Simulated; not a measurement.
Single-point calculation, with input and output: Se

System: Se (Fd-3m, 2 atoms in the cell).
Method: DFT, PBE, plane waves, norm-conserving potentials, no spin polarisation.

The run did not end well. Figures and captions count atoms from 1; the log counts them from 0 in places.

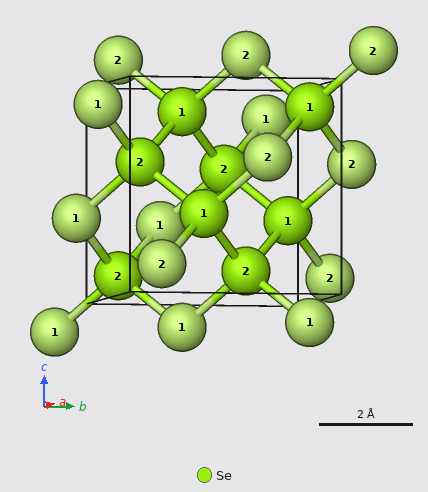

Fig. 1: The structure (ball-and-stick view of the cell 4 times as large as that of the calculation, set on its symmetry axes, seen at an oblique angle; neighbours outside the cell are drawn fainter; atoms are numbered from 1 in the order of the input). Near neighbours in the crystal (not all of them lie inside the picture): Se has 4 Se at 2.02 Å.

**Input file**
```yaml
crystal:
  lattice:
    - [0.0, 2.3325060987, 2.3325060987]
    - [2.3325060987, 0.0, 2.3325060987]
    - [2.3325060987, 2.3325060987, 0.0]
  atoms:
    - { symbol: Se, position: [-0.125, -0.125, -0.125] }
    - { symbol: Se, position: [0.125, 0.125, 0.125] }
kpoints:
  mp_grid: { grid: [11, 11, 11] }
scf:
  occupations: { method: fermi_dirac, width: 0.1 }
  max_iter: 3
hamiltonian:
  xc: pbe
  pseudopotentials: { kind: nc }
output:
  forces: true
  stress: true
  eigenvalues: true
```

Machine: 1 thread of Intel Xeon (Granite Rapids), 64 GiB of memory available, shared host.

Command:
```bash
dft run input.yaml --threads 1 --pin off --max-ram 2048MiB --backend cpu --events-out ev --progress --plain --runs-dir out
```

**Log**
```
Engine: dft, x86_64-unknown-linux-gnu
Pseudopotentials: kind: nc
Pseudopotential: Se, nc, valence charge 16, recommended cutoff 1170.089609 eV (normal), Se.nc.paw
Functional definition: PBE
  parameter kappa = 0.804
  parameter beta = 0.06672455060314922
  exchange = pbe_x(kappa = kappa, mu = beta*pi^2/3)
  correlation = pbe_c(beta = beta)
Crystal: 2 atoms, lattice volume = 25.380 Å³
Basis set: ecut = 1170.089609 eV, 2277 PW (Γ), exchange–correlation on 80×80×80 points (8 copies of the dense FFT grid, shifted against one another)
Bands: 20, of which v1, the nominal top of the filled ones, is band 16 counted from 1 (15 counted from 0)
Symmetry: 48 space group operations
Space group: Fd-3m (ITA 227), of the structure as read, at distance tolerance 2.9e-5 Å
k-points: 56 of 1331
Non-local potential: Se, projectors of the file, l = 0: 2, l = 1: 2, l = 2: 2
Initial density: superposition of atomic densities (chi_scale 0.1, normalization cell)
Initial wavefunctions: pseudopotential atomic-orbital guess
Functional: x = pbe(κ = 0.804, μ = 0.2195149727645171), c = pbe(β = 0.06672455060314922)
iter 1 solved again at ethr=4.35e-4 eV; its pass at ethr=3.10e-3 eV (dr2=1.39e-1 eV) is discarded
SCF iter   1: F=—  HF=-6585.288436 eV  |F-HF|=—  |Δ(HF+E_count)|=         —  Δρ=2.99e-2  dr2=1.41e-1  ethr=4.35e-4  ⟨swp⟩=5.1  Hψ=13750  notcnv=0
preconditioner: auto → Kerker (q_TF=auto, 2.836 Å⁻¹)  [metal: Δε(μ)=0.090 eV  Ē_g=15.528 eV  σ=0.100 eV  W_gap=0.22  n_scr=14 (ndim 8)  ℏωp=25.5 eV  f_vac=0.000  D(μ)=1.06/eV (n_scr^D=14)]
SCF iter   2: F=—  HF=-6585.262927 eV  |F-HF|=—  |Δ(HF+E_count)|=   2.55e-2  Δρ=1.85e-2  dr2=5.99e-2  ethr=4.35e-4  ⟨swp⟩=5.1  Hψ=7103  notcnv=0
SCF iter   3: F=—  HF=-6585.243474 eV  |F-HF|=—  |Δ(HF+E_count)|=   1.95e-2  Δρ=2.08e-3  dr2=1.05e-3  ethr=1.87e-4  ⟨swp⟩=5.0  Hψ=7488  notcnv=0
Error: did not converge after 3 iterations: dr2 = 1.05e-3 (threshold 1.00e-7), under the density mixer `msr1`, which `scf.mixing.algorithm: auto` chose by the deck's other keys (type `scf.mixing.algorithm: msr1` to keep it); raise `scf.max_iter`, which need not help a stalled SCF, or adjust the mixing (`scf.mixing`) or, under a smearing, its width (`scf.occupations.width`, in either direction: another width is another result); this SCF holds its density and magnetisation to the symmetry operations that it keeps, and cannot end on a state that breaks one of them: if the state sought breaks one, re-run with `crystal.symmetry.detect: false`, without `crystal.symmetry.time_reversal: true`, on a non-collinear deck whose state breaks time reversal, with `crystal.symmetry.time_reversal: false` beside it (there exact exchange or a DFT+U term alone can polarise the run; a magnetic state wants starting moments), where the deck allows it (that run may end on another state, and need not converge either); this run sums exchange and correlation on more points than the dense box has (`basis.xc_grid`), where a deck that converges on the dense box may not converge: try another level (where the key is left out runs that use forces, runs that use the stress, dielectric runs by a finite field, finite-displacement phonons, runs of phonons.displacement_patterns under a GGA or a meta-GGA, phonons by method: dfpt, dielectric runs by the response, runs on support functions, runs on PAW files under a meta-GGA or a hybrid on one, runs at kind: all_electron or under a hybrid on a GGA, runs under a text's formulas of a gradient, and runs on PAW files that evaluate rPW86 or Becke's exchange or LYP's correlation can take a finer level, which can go by the root key accuracy; a number is taken as typed), or, where it is served, `1`, the dense box, on which forces and the stress change with where the atoms sit on the grid; a lower level also moves a field's Born charges, by the response (dielectric, § Limitations, in the input reference) or by a finite field; under a meta-GGA, try another mixer (`scf.mixing.algorithm: anderson` or `broyden`); mind that the stability of the state on which such a run converges can go unchecked at the default of `scf.lower_state_search`; see `basis.xc_grid`, Limitations — the other mixer that `auto` picks from is left to try (`scf.mixing.algorithm: broyden`); it can need more iterations, either can converge an SCF that the other leaves open, and the two can end on different states; the input reference at `scf.mixing.algorithm` says more, and from which start to try it
```

**Outcome**

- outcome: not converged
- space group (tolerance 0.01 Å): Fd-3m (227)
- wall time: 2.5 s
- peak memory: 0.34 GiB

**What went wrong**

This input holds a deliberate fault: too few SCF iterations. The cap is below what the field needs. The run did not converge: “did not converge after 3 iterations: dr2 = 1.05e-3 (threshold 1.00e-7), under the density mixer `msr1`, which `scf.mixing.algorithm: auto` chose by the deck's other keys (type `scf.mixing.algorithm: msr1` to keep it) …” Its last values are not results.
